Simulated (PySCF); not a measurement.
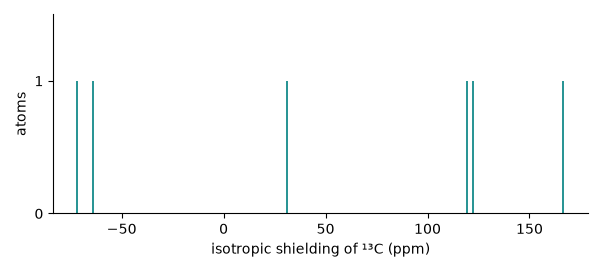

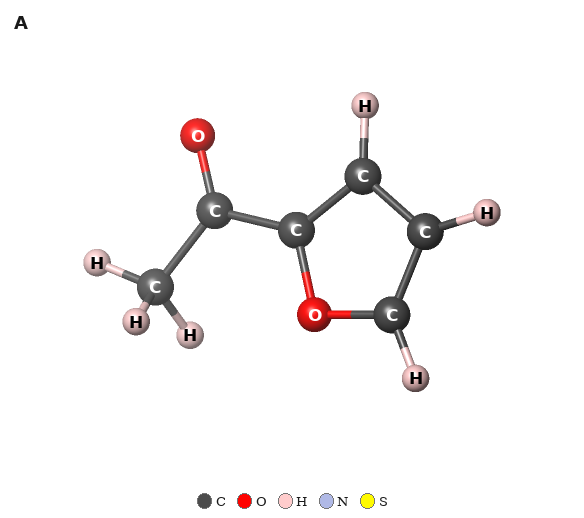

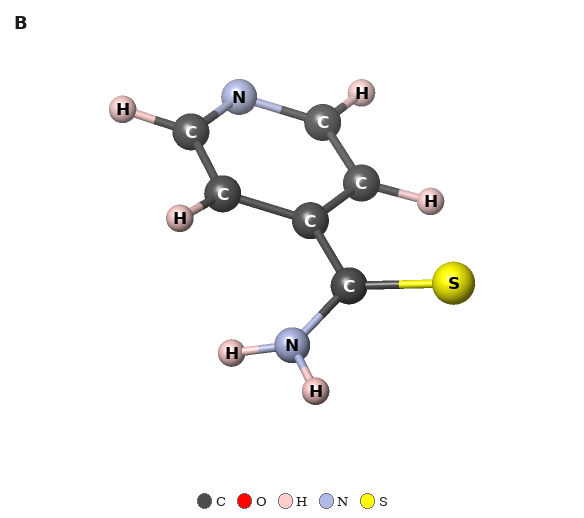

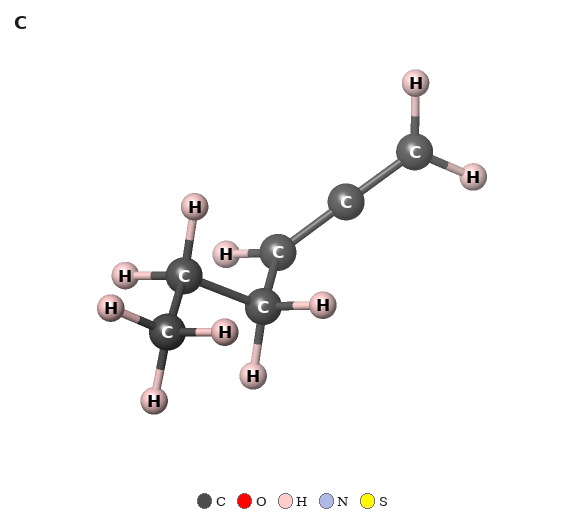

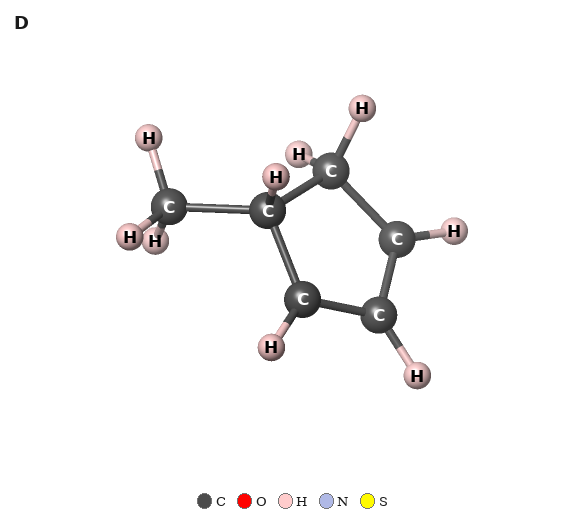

The sticks are computed shieldings of one of the molecules, for one fixed geometry (PBE0-D3(BJ)/def2-SVP) with near-equal lines merged to their mean. Low shielding means a high chemical shift. Method: GIAO mPW1PW91/pcSseg-1 NMR shielding, non-relativistic, gas phase (PySCF 2.14.0).

### Which molecule gives this pattern?

D, `C[C@H]1[CH+]C=CC1`. Its 6 C atoms give lines at −71.7, −64.0, 31.0, 119.2, 122.1, 166.7 ppm.

Cost: 4 timed runs behind this (mPW1PW91/pcSseg-1 NMR shielding; inputs of 14 to 16 atoms) needed 15 to 24 s of wall time each, on one thread (processor not recorded).
